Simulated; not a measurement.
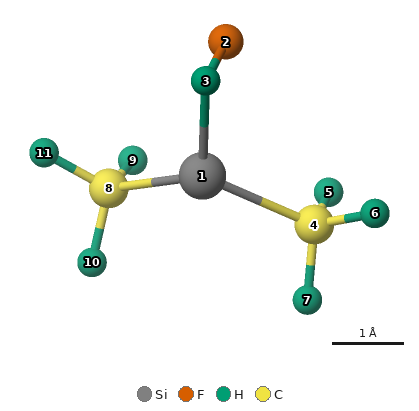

**Figure 1.** The starting structure (ball-and-stick view, seen at a tilt; atoms are numbered from 1 in the order of the input).

**Molecular dynamics, with input and output: C2H7FSi (part 1 of 3)**

The run: molecular dynamics of C2H7FSi. Method and program: RHF/6-31G*.

It belongs to a series of runs on one base structure; here: dynamics from the highest image of the converged band. Figures and captions count atoms from 1; the log counts them from 0 in places.

**The input**
```yaml
crystal:
  periodic: [false, false, false]
  atoms:
    - { symbol: Si, position_ang: [0.301107, 0.026899, -0.457805] }
    - { symbol: F, position_ang: [0.690024, -0.128283, 1.429761] }
    - { symbol: H, position_ang: [1.53338, -0.044418, 0.658592] }
    - { symbol: C, position_ang: [-0.853914, 1.522381, -0.520308] }
    - { symbol: H, position_ang: [-1.710116, 1.381641, 0.135495] }
    - { symbol: H, position_ang: [-0.350385, 2.4393, -0.234666] }
    - { symbol: H, position_ang: [-1.23858, 1.658083, -1.529835] }
    - { symbol: C, position_ang: [-0.789113, -1.483894, -0.780007] }
    - { symbol: H, position_ang: [-1.670971, -1.476869, -0.143726] }
    - { symbol: H, position_ang: [-1.133851, -1.48279, -1.812914] }
    - { symbol: H, position_ang: [-0.253082, -2.412153, -0.614987] }
basis:
  gaussian: { orbitals: "6-31G*" }
hamiltonian:
  xc: hf
md:
  timestep: 0.5
  n_steps: 200
  ensemble: nve
  temperature: 100.0
  initial_velocities: maxwell_boltzmann
  seed: 2933
```

Launch command:
```bash
dft run input.yaml --threads 1 --pin off --max-ram 2048MiB --backend cpu --events-out ev --progress --plain --runs-dir out
```

**Output**
```
Engine: dft, aarch64-unknown-linux-gnu
Functional definition: HF
  exchange = exact_x
  correlation = 0
877 factors; integrals over basis functions are off by at most 4.7e-4 eV
mean field evaluation 1: about -12734.0914 eV, gradient 3.3e1 eV
mean field evaluation 2: about -12734.1417 eV, gradient 3.3e1 eV
mean field evaluation 4: about -12736.8164 eV, gradient 3.6e0 eV
mean field evaluation 8: about -12736.8660 eV, gradient 1.1e-3 eV
mean field -12736.86603850 eV, -468.0711935569 hartree, gradient 1.2e-5 eV, S^2 0.000000; 0 other end points of the search recorded, 0 dependent functions left out
the calculation of the forces begins
reference -12736.86603850 eV, -468.0711935569 hartree; 21, 21 occupied and 57, 57 virtual orbitals, 877 factors
md step     0: t =     0.00 fs  T =   100.0 K  F+E_penalty+E_count = -12736.86603850 eV  E_kin = 0.116334 eV  conserved = -12736.74970450 eV  (33 SCF iters)
these checks for a lower state are left out or cut short: starts, cluster_reference, orbital_swaps, neighbouring_geometries, increment
877 factors; integrals over basis functions are off by at most 4.7e-4 eV
mean field evaluation 16: about -12736.8623 eV, gradient 9.2e-6 eV
mean field -12736.86233760 eV, -468.0710575515 hartree, gradient 1.1e-5 eV, S^2 0.000000; 0 other end points of the search recorded, 0 dependent functions left out
the calculation of the forces begins
reference -12736.86233760 eV, -468.0710575515 hartree; 21, 21 occupied and 57, 57 virtual orbitals, 877 factors
md step     1: t =     0.50 fs  T =    96.9 K  F+E_penalty+E_count = -12736.86233760 eV  E_kin = 0.112731 eV  conserved = -12736.74960655 eV  (27 SCF iters)
[... from here on the SCF iterations and repeated set-up lines of each step are left out, up to the last step ...]
md step     2: t =     1.00 fs  T =    88.7 K  F+E_penalty+E_count = -12736.85261250 eV  E_kin = 0.103207 eV  conserved = -12736.74940545 eV  (26 SCF iters)
md step     3: t =     1.50 fs  T =    78.0 K  F+E_penalty+E_count = -12736.83993624 eV  E_kin = 0.090763 eV  conserved = -12736.74917290 eV  (25 SCF iters)
md step     4: t =     2.00 fs  T =    67.9 K  F+E_penalty+E_count = -12736.82792175 eV  E_kin = 0.078943 eV  conserved = -12736.74897906 eV  (25 SCF iters)
md step     5: t =     2.50 fs  T =    60.8 K  F+E_penalty+E_count = -12736.81960842 eV  E_kin = 0.070733 eV  conserved = -12736.74887495 eV  (25 SCF iters)
md step     6: t =     3.00 fs  T =    58.2 K  F+E_penalty+E_count = -12736.81664088 eV  E_kin = 0.067758 eV  conserved = -12736.74888281 eV  (25 SCF iters)
md step     7: t =     3.50 fs  T =    60.1 K  F+E_penalty+E_count = -12736.81890525 eV  E_kin = 0.069912 eV  conserved = -12736.74899362 eV  (26 SCF iters)
md step     8: t =     4.00 fs  T =    64.9 K  F+E_penalty+E_count = -12736.82466566 eV  E_kin = 0.075494 eV  conserved = -12736.74917175 eV  (27 SCF iters)
md step     9: t =     4.50 fs  T =    70.3 K  F+E_penalty+E_count = -12736.83113447 eV  E_kin = 0.081771 eV  conserved = -12736.74936340 eV  (26 SCF iters)
md step    10: t =     5.00 fs  T =    73.8 K  F+E_penalty+E_count = -12736.83533580 eV  E_kin = 0.085828 eV  conserved = -12736.74950775 eV  (26 SCF iters)
md step    11: t =     5.50 fs  T =    73.5 K  F+E_penalty+E_count = -12736.83507422 eV  E_kin = 0.085523 eV  conserved = -12736.74955097 eV  (27 SCF iters)
md step    12: t =     6.00 fs  T =    69.0 K  F+E_penalty+E_count = -12736.82977352 eV  E_kin = 0.080309 eV  conserved = -12736.74946434 eV  (27 SCF iters)
md step    13: t =     6.50 fs  T =    61.6 K  F+E_penalty+E_count = -12736.82089476 eV  E_kin = 0.071631 eV  conserved = -12736.74926373 eV  (26 SCF iters)
md step    14: t =     7.00 fs  T =    53.8 K  F+E_penalty+E_count = -12736.81164397 eV  E_kin = 0.062625 eV  conserved = -12736.74901884 eV  (25 SCF iters)
md step    15: t =     7.50 fs  T =    49.0 K  F+E_penalty+E_count = -12736.80586054 eV  E_kin = 0.057026 eV  conserved = -12736.74883487 eV  (25 SCF iters)
md step    16: t =     8.00 fs  T =    49.5 K  F+E_penalty+E_count = -12736.80639391 eV  E_kin = 0.057590 eV  conserved = -12736.74880377 eV  (26 SCF iters)
md step    17: t =     8.50 fs  T =    55.7 K  F+E_penalty+E_count = -12736.81371240 eV  E_kin = 0.064762 eV  conserved = -12736.74895007 eV  (26 SCF iters)
md step    18: t =     9.00 fs  T =    65.6 K  F+E_penalty+E_count = -12736.82554106 eV  E_kin = 0.076329 eV  conserved = -12736.74921249 eV  (26 SCF iters)
md step    19: t =     9.50 fs  T =    75.9 K  F+E_penalty+E_count = -12736.83779277 eV  E_kin = 0.088315 eV  conserved = -12736.74947798 eV  (26 SCF iters)
md step    20: t =    10.00 fs  T =    83.1 K  F+E_penalty+E_count = -12736.84629252 eV  E_kin = 0.096651 eV  conserved = -12736.74964193 eV  (26 SCF iters)
md step    21: t =    10.50 fs  T =    84.9 K  F+E_penalty+E_count = -12736.84839773 eV  E_kin = 0.098744 eV  conserved = -12736.74965340 eV  (26 SCF iters)
md step    22: t =    11.00 fs  T =    81.1 K  F+E_penalty+E_count = -12736.84382077 eV  E_kin = 0.094296 eV  conserved = -12736.74952457 eV  (27 SCF iters)
md step    23: t =    11.50 fs  T =    73.2 K  F+E_penalty+E_count = -12736.83447929 eV  E_kin = 0.085167 eV  conserved = -12736.74931249 eV  (26 SCF iters)
md step    24: t =    12.00 fs  T =    64.1 K  F+E_penalty+E_count = -12736.82363196 eV  E_kin = 0.074541 eV  conserved = -12736.74909070 eV  (27 SCF iters)
md step    25: t =    12.50 fs  T =    56.6 K  F+E_penalty+E_count = -12736.81473251 eV  E_kin = 0.065809 eV  conserved = -12736.74892378 eV  (35 SCF iters)
md step    26: t =    13.00 fs  T =    52.9 K  F+E_penalty+E_count = -12736.81040482 eV  E_kin = 0.061554 eV  conserved = -12736.74885094 eV  (26 SCF iters)
md step    27: t =    13.50 fs  T =    54.1 K  F+E_penalty+E_count = -12736.81180854 eV  E_kin = 0.062929 eV  conserved = -12736.74887981 eV  (27 SCF iters)
md step    28: t =    14.00 fs  T =    59.8 K  F+E_penalty+E_count = -12736.81850537 eV  E_kin = 0.069517 eV  conserved = -12736.74898885 eV  (28 SCF iters)
md step    29: t =    14.50 fs  T =    68.5 K  F+E_penalty+E_count = -12736.82879642 eV  E_kin = 0.079662 eV  conserved = -12736.74913485 eV  (27 SCF iters)
md step    30: t =    15.00 fs  T =    78.4 K  F+E_penalty+E_count = -12736.84041499 eV  E_kin = 0.091153 eV  conserved = -12736.74926174 eV  (27 SCF iters)
md step    31: t =    15.50 fs  T =    87.8 K  F+E_penalty+E_count = -12736.85142969 eV  E_kin = 0.102120 eV  conserved = -12736.74930956 eV  (27 SCF iters)
md step    32: t =    16.00 fs  T =    96.3 K  F+E_penalty+E_count = -12736.86120118 eV  E_kin = 0.111975 eV  conserved = -12736.74922569 eV  (27 SCF iters)
md step    33: t =    16.50 fs  T =   105.1 K  F+E_penalty+E_count = -12736.87119810 eV  E_kin = 0.122216 eV  conserved = -12736.74898195 eV  (27 SCF iters)
md step    34: t =    17.00 fs  T =   117.6 K  F+E_penalty+E_count = -12736.88540639 eV  E_kin = 0.136813 eV  conserved = -12736.74859343 eV  (33 SCF iters)
md step    35: t =    17.50 fs  T =   139.2 K  F+E_penalty+E_count = -12736.91006006 eV  E_kin = 0.161934 eV  conserved = -12736.74812625 eV  (34 SCF iters)
md step    36: t =    18.00 fs  T =   176.2 K  F+E_penalty+E_count = -12736.95261308 eV  E_kin = 0.204935 eV  conserved = -12736.74767797 eV  (34 SCF iters)
md step    37: t =    18.50 fs  T =   234.6 K  F+E_penalty+E_count = -12737.02028312 eV  E_kin = 0.272950 eV  conserved = -12736.74733283 eV  (33 SCF iters)
md step    38: t =    19.00 fs  T =   319.5 K  F+E_penalty+E_count = -12737.11884900 eV  E_kin = 0.371726 eV  conserved = -12736.74712339 eV  (33 SCF iters)
md step    39: t =    19.50 fs  T =   434.3 K  F+E_penalty+E_count = -12737.25226012 eV  E_kin = 0.505224 eV  conserved = -12736.74703565 eV  (33 SCF iters)
md step    40: t =    20.00 fs  T =   581.0 K  F+E_penalty+E_count = -12737.42296419 eV  E_kin = 0.675908 eV  conserved = -12736.74705585 eV  (32 SCF iters)
md step    41: t =    20.50 fs  T =   760.8 K  F+E_penalty+E_count = -12737.63224337 eV  E_kin = 0.885034 eV  conserved = -12736.74720899 eV  (33 SCF iters)
md step    42: t =    21.00 fs  T =   973.4 K  F+E_penalty+E_count = -12737.87992525 eV  E_kin = 1.132380 eV  conserved = -12736.74754535 eV  (32 SCF iters)
md step    43: t =    21.50 fs  T =  1216.7 K  F+E_penalty+E_count = -12738.16355057 eV  E_kin = 1.415456 eV  conserved = -12736.74809437 eV  (32 SCF iters)
md step    44: t =    22.00 fs  T =  1486.1 K  F+E_penalty+E_count = -12738.47764457 eV  E_kin = 1.728807 eV  conserved = -12736.74883797 eV  (31 SCF iters)
md step    45: t =    22.50 fs  T =  1774.1 K  F+E_penalty+E_count = -12738.81358508 eV  E_kin = 2.063850 eV  conserved = -12736.74973480 eV  (31 SCF iters)
md step    46: t =    23.00 fs  T =  2070.9 K  F+E_penalty+E_count = -12739.15994368 eV  E_kin = 2.409183 eV  conserved = -12736.75076067 eV  (31 SCF iters)
md step    47: t =    23.50 fs  T =  2364.7 K  F+E_penalty+E_count = -12739.50288338 eV  E_kin = 2.750972 eV  conserved = -12736.75191107 eV  (31 SCF iters)
md step    48: t =    24.00 fs  T =  2641.9 K  F+E_penalty+E_count = -12739.82655068 eV  E_kin = 3.073399 eV  conserved = -12736.75315213 eV  (32 SCF iters)
md step    49: t =    24.50 fs  T =  2887.9 K  F+E_penalty+E_count = -12740.11395318 eV  E_kin = 3.359588 eV  conserved = -12736.75436513 eV  (31 SCF iters)
md step    50: t =    25.00 fs  T =  3088.9 K  F+E_penalty+E_count = -12740.34884641 eV  E_kin = 3.593492 eV  conserved = -12736.75535392 eV  (31 SCF iters)
md step    51: t =    25.50 fs  T =  3234.2 K  F+E_penalty+E_count = -12740.51843856 eV  E_kin = 3.762516 eV  conserved = -12736.75592224 eV  (31 SCF iters)
md step    52: t =    26.00 fs  T =  3318.0 K  F+E_penalty+E_count = -12740.61593369 eV  E_kin = 3.859970 eV  conserved = -12736.75596332 eV  (30 SCF iters)
md step    53: t =    26.50 fs  T =  3340.7 K  F+E_penalty+E_count = -12740.64184905 eV  E_kin = 3.886356 eV  conserved = -12736.75549336 eV  (31 SCF iters)
md step    54: t =    27.00 fs  T =  3308.6 K  F+E_penalty+E_count = -12740.60368819 eV  E_kin = 3.849056 eV  conserved = -12736.75463258 eV  (30 SCF iters)
md step    55: t =    27.50 fs  T =  3232.6 K  F+E_penalty+E_count = -12740.51419716 eV  E_kin = 3.760630 eV  conserved = -12736.75356699 eV  (31 SCF iters)
md step    56: t =    28.00 fs  T =  3125.6 K  F+E_penalty+E_count = -12740.38869493 eV  E_kin = 3.636187 eV  conserved = -12736.75250765 eV  (31 SCF iters)
md step    57: t =    28.50 fs  T =  3000.3 K  F+E_penalty+E_count = -12740.24205181 eV  E_kin = 3.490412 eV  conserved = -12736.75163956 eV  (31 SCF iters)
md step    58: t =    29.00 fs  T =  2866.7 K  F+E_penalty+E_count = -12740.08605776 eV  E_kin = 3.334992 eV  conserved = -12736.75106579 eV  (31 SCF iters)
md step    59: t =    29.50 fs  T =  2731.1 K  F+E_penalty+E_count = -12739.92801031 eV  E_kin = 3.177237 eV  conserved = -12736.75077334 eV  (31 SCF iters)
md step    60: t =    30.00 fs  T =  2596.3 K  F+E_penalty+E_count = -12739.77100258 eV  E_kin = 3.020347 eV  conserved = -12736.75065577 eV  (31 SCF iters)
md step    61: t =    30.50 fs  T =  2462.7 K  F+E_penalty+E_count = -12739.61558956 eV  E_kin = 2.865010 eV  conserved = -12736.75057963 eV  (31 SCF iters)
md step    62: t =    31.00 fs  T =  2330.7 K  F+E_penalty+E_count = -12739.46184705 eV  E_kin = 2.711393 eV  conserved = -12736.75045370 eV  (31 SCF iters)
md step    63: t =    31.50 fs  T =  2201.0 K  F+E_penalty+E_count = -12739.31080479 eV  E_kin = 2.560547 eV  conserved = -12736.75025735 eV  (31 SCF iters)
md step    64: t =    32.00 fs  T =  2075.7 K  F+E_penalty+E_count = -12739.16479565 eV  E_kin = 2.414768 eV  conserved = -12736.75002781 eV  (30 SCF iters)
md step    65: t =    32.50 fs  T =  1957.4 K  F+E_penalty+E_count = -12739.02689596 eV  E_kin = 2.277070 eV  conserved = -12736.74982610 eV  (32 SCF iters)
md step    66: t =    33.00 fs  T =  1848.4 K  F+E_penalty+E_count = -12738.89997596 eV  E_kin = 2.150274 eV  conserved = -12736.74970210 eV  (31 SCF iters)
md step    67: t =    33.50 fs  T =  1750.3 K  F+E_penalty+E_count = -12738.78588428 eV  E_kin = 2.036207 eV  conserved = -12736.74967735 eV  (31 SCF iters)
md step    68: t =    34.00 fs  T =  1663.6 K  F+E_penalty+E_count = -12738.68508148 eV  E_kin = 1.935325 eV  conserved = -12736.74975637 eV  (31 SCF iters)
md step    69: t =    34.50 fs  T =  1587.5 K  F+E_penalty+E_count = -12738.59669144 eV  E_kin = 1.846815 eV  conserved = -12736.74987680 eV  (32 SCF iters)
md step    70: t =    35.00 fs  T =  1520.7 K  F+E_penalty+E_count = -12738.51907508 eV  E_kin = 1.769066 eV  conserved = -12736.75000905 eV  (30 SCF iters)
md step    71: t =    35.50 fs  T =  1461.6 K  F+E_penalty+E_count = -12738.45045694 eV  E_kin = 1.700351 eV  conserved = -12736.75010626 eV  (31 SCF iters)
md step    72: t =    36.00 fs  T =  1409.3 K  F+E_penalty+E_count = -12738.38966204 eV  E_kin = 1.639551 eV  conserved = -12736.75011063 eV  (32 SCF iters)
md step    73: t =    36.50 fs  T =  1364.0 K  F+E_penalty+E_count = -12738.33684859 eV  E_kin = 1.586827 eV  conserved = -12736.75002163 eV  (32 SCF iters)
md step    74: t =    37.00 fs  T =  1327.3 K  F+E_penalty+E_count = -12738.29388365 eV  E_kin = 1.544063 eV  conserved = -12736.74982051 eV  (31 SCF iters)
md step    75: t =    37.50 fs  T =  1302.2 K  F+E_penalty+E_count = -12738.26443884 eV  E_kin = 1.514890 eV  conserved = -12736.74954908 eV  (31 SCF iters)
md step    76: t =    38.00 fs  T =  1292.8 K  F+E_penalty+E_count = -12738.25332078 eV  E_kin = 1.504018 eV  conserved = -12736.74930305 eV  (31 SCF iters)
md step    77: t =    38.50 fs  T =  1303.0 K  F+E_penalty+E_count = -12738.26503028 eV  E_kin = 1.515813 eV  conserved = -12736.74921739 eV  (31 SCF iters)
md step    78: t =    39.00 fs  T =  1334.4 K  F+E_penalty+E_count = -12738.30178962 eV  E_kin = 1.552359 eV  conserved = -12736.74943047 eV  (31 SCF iters)
md step    79: t =    39.50 fs  T =  1385.3 K  F+E_penalty+E_count = -12738.36159873 eV  E_kin = 1.611547 eV  conserved = -12736.75005174 eV  (31 SCF iters)
md step    80: t =    40.00 fs  T =  1449.0 K  F+E_penalty+E_count = -12738.43681970 eV  E_kin = 1.685660 eV  conserved = -12736.75115953 eV  (31 SCF iters)
md step    81: t =    40.50 fs  T =  1513.4 K  F+E_penalty+E_count = -12738.51340903 eV  E_kin = 1.760609 eV  conserved = -12736.75279999 eV  (31 SCF iters)
md step    82: t =    41.00 fs  T =  1561.1 K  F+E_penalty+E_count = -12738.57094494 eV  E_kin = 1.816048 eV  conserved = -12736.75489678 eV  (30 SCF iters)
md step    83: t =    41.50 fs  T =  1571.3 K  F+E_penalty+E_count = -12738.58489225 eV  E_kin = 1.827927 eV  conserved = -12736.75696518 eV  (31 SCF iters)
md step    84: t =    42.00 fs  T =  1527.9 K  F+E_penalty+E_count = -12738.53510872 eV  E_kin = 1.777411 eV  conserved = -12736.75769801 eV  (31 SCF iters)
md step    85: t =    42.50 fs  T =  1435.9 K  F+E_penalty+E_count = -12738.42553103 eV  E_kin = 1.670488 eV  conserved = -12736.75504280 eV  (31 SCF iters)
md step    86: t =    43.00 fs  T =  1343.7 K  F+E_penalty+E_count = -12738.31125798 eV  E_kin = 1.563172 eV  conserved = -12736.74808618 eV  (30 SCF iters)
md step    87: t =    43.50 fs  T =  1344.4 K  F+E_penalty+E_count = -12738.30441700 eV  E_kin = 1.563978 eV  conserved = -12736.74043860 eV  (30 SCF iters)
md step    88: t =    44.00 fs  T =  1527.8 K  F+E_penalty+E_count = -12738.51687734 eV  E_kin = 1.777401 eV  conserved = -12736.73947652 eV  (31 SCF iters)
md step    89: t =    44.50 fs  T =  1901.2 K  F+E_penalty+E_count = -12738.95963359 eV  E_kin = 2.211745 eV  conserved = -12736.74788857 eV  (30 SCF iters)
md step    90: t =    45.00 fs  T =  2364.4 K  F+E_penalty+E_count = -12739.50995814 eV  E_kin = 2.750607 eV  conserved = -12736.75935131 eV  (32 SCF iters)
md step    91: t =    45.50 fs  T =  2777.2 K  F+E_penalty+E_count = -12739.99721399 eV  E_kin = 3.230840 eV  conserved = -12736.76637442 eV  (29 SCF iters)
md step    92: t =    46.00 fs  T =  3043.3 K  F+E_penalty+E_count = -12740.30752836 eV  E_kin = 3.540345 eV  conserved = -12736.76718337 eV  (29 SCF iters)
md step    93: t =    46.50 fs  T =  3137.8 K  F+E_penalty+E_count = -12740.41445400 eV  E_kin = 3.650336 eV  conserved = -12736.76411757 eV  (29 SCF iters)
md step    94: t =    47.00 fs  T =  3086.3 K  F+E_penalty+E_count = -12740.35032305 eV  E_kin = 3.590441 eV  conserved = -12736.75988178 eV  (29 SCF iters)
md step    95: t =    47.50 fs  T =  2933.3 K  F+E_penalty+E_count = -12740.16843758 eV  E_kin = 3.412407 eV  conserved = -12736.75603034 eV  (29 SCF iters)
md step    96: t =    48.00 fs  T =  2722.0 K  F+E_penalty+E_count = -12739.91973547 eV  E_kin = 3.166638 eV  conserved = -12736.75309796 eV  (29 SCF iters)
md step    97: t =    48.50 fs  T =  2486.6 K  F+E_penalty+E_count = -12739.64383859 eV  E_kin = 2.892741 eV  conserved = -12736.75109710 eV  (29 SCF iters)
md step    98: t =    49.00 fs  T =  2250.5 K  F+E_penalty+E_count = -12739.36796863 eV  E_kin = 2.618112 eV  conserved = -12736.74985702 eV  (29 SCF iters)
md step    99: t =    49.50 fs  T =  2028.4 K  F+E_penalty+E_count = -12739.10888334 eV  E_kin = 2.359714 eV  conserved = -12736.74916974 eV  (29 SCF iters)
md step   100: t =    50.00 fs  T =  1828.2 K  F+E_penalty+E_count = -12738.87561213 eV  E_kin = 2.126777 eV  conserved = -12736.74883525 eV  (29 SCF iters)
md step   101: t =    50.50 fs  T =  1653.5 K  F+E_penalty+E_count = -12738.67223642 eV  E_kin = 1.923556 eV  conserved = -12736.74868068 eV  (30 SCF iters)
md step   102: t =    51.00 fs  T =  1505.8 K  F+E_penalty+E_count = -12738.50036595 eV  E_kin = 1.751784 eV  conserved = -12736.74858153 eV  (29 SCF iters)
md step   103: t =    51.50 fs  T =  1386.1 K  F+E_penalty+E_count = -12738.36095623 eV  E_kin = 1.612480 eV  conserved = -12736.74847581 eV  (29 SCF iters)
md step   104: t =    52.00 fs  T =  1295.3 K  F+E_penalty+E_count = -12738.25521598 eV  E_kin = 1.506855 eV  conserved = -12736.74836089 eV  (29 SCF iters)
md step   105: t =    52.50 fs  T =  1234.7 K  F+E_penalty+E_count = -12738.18464587 eV  E_kin = 1.436379 eV  conserved = -12736.74826706 eV  (29 SCF iters)
md step   106: t =    53.00 fs  T =  1205.4 K  F+E_penalty+E_count = -12738.15057179 eV  E_kin = 1.402344 eV  conserved = -12736.74822783 eV  (29 SCF iters)
md step   107: t =    53.50 fs  T =  1208.1 K  F+E_penalty+E_count = -12738.15363128 eV  E_kin = 1.405375 eV  conserved = -12736.74825646 eV  (29 SCF iters)
md step   108: t =    54.00 fs  T =  1242.3 K  F+E_penalty+E_count = -12738.19354027 eV  E_kin = 1.445196 eV  conserved = -12736.74834393 eV  (30 SCF iters)
```

Time and hardware: the run behind this (11 atoms in its input) took 3.7 min on one thread of Arm Neoverse V2, with a peak memory of 0.13 GiB. The host was shared, so the time is rough. The program was a development build.
